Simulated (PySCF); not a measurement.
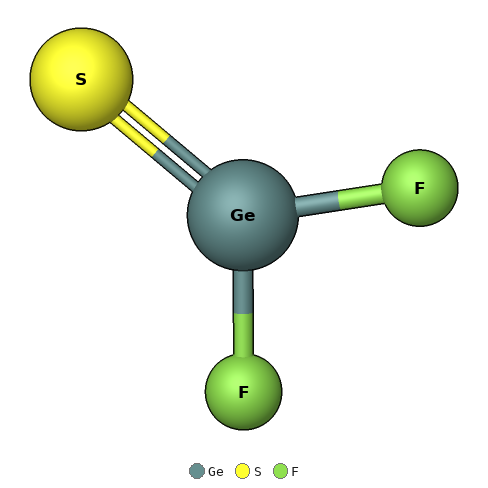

Computed geometry: PBE0/def2-TZVP optimisation. Level of theory: RKS-based PBE0, Ge def2-TZVP, S def2-TZVP, F def2-TZVP; non-relativistic; density fitting (PySCF 2.14.0).

Give the mean static polarisability at this level.

Answer. 43.5 bohr³.

Estimate the dipole moment.

Answer. 0.14 D.

Estimate the HOMO energy (Kohn–Sham orbital).

Answer. −8.19 eV.

Estimate the HOMO–LUMO gap.

Answer. 5.65 eV.

Run time: the PySCF run behind this (4 atoms in its input) took 37 s of wall time on 4 threads (processor not recorded).
